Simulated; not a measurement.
# Into the barrier: Os/LiH/Al

The density of states of Os/LiH/Al, layer by layer along the current (PBE). Dotted lines bound the barrier, the dashed one is the Fermi level; the scale's end colour stands for higher values too. The parts are Os hcp (0001), LiH rock salt (111) and Al fcc (111). To fit on one net, parts of the stack are strained in the plane by up to 3.1 %. Spin–orbit coupling is left out. The barrier's end planes leave it with Li₅H₄ in the cell rather than whole units of LiH. The stack stands between vacuum, so its outermost layers are free surfaces.

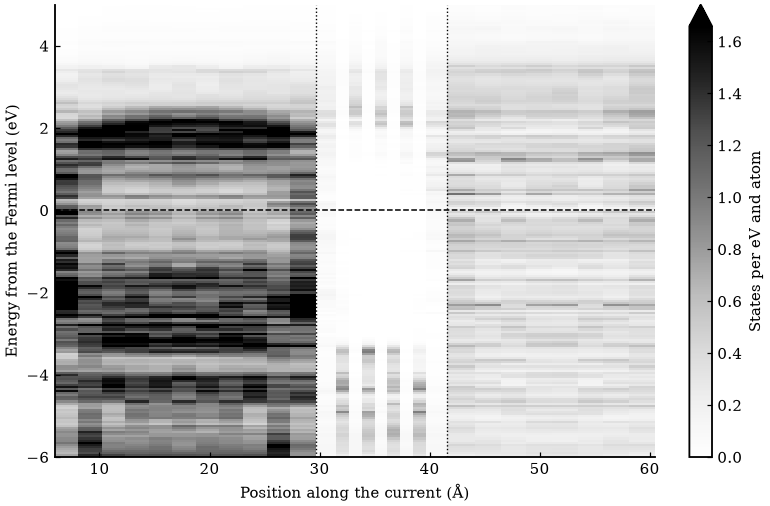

Within 0.15 eV of the Fermi level the layers inside the left electrode have 0.57 to 0.83 states per eV and atom and those inside the right one 0.23 to 0.34; the barrier's first layer has 0.085 (Li), its last one 0.079 (Li), and those between them 0.0016 to 0.0094 (H) and 0.0021 to 0.0089 (Li). States of a metal reach a little way into an insulator beside it; here few of them are left in the middle.

Values given without a source come from calculations.

Cost of the run (SCF, transmission and DOS, PBE, Li5Al8H4Os11, 28 atoms, k-mesh 12×12×1, cutoff 420 eV): 2.3 min of wall time on 4 threads of Arm Neoverse V2, shared host.
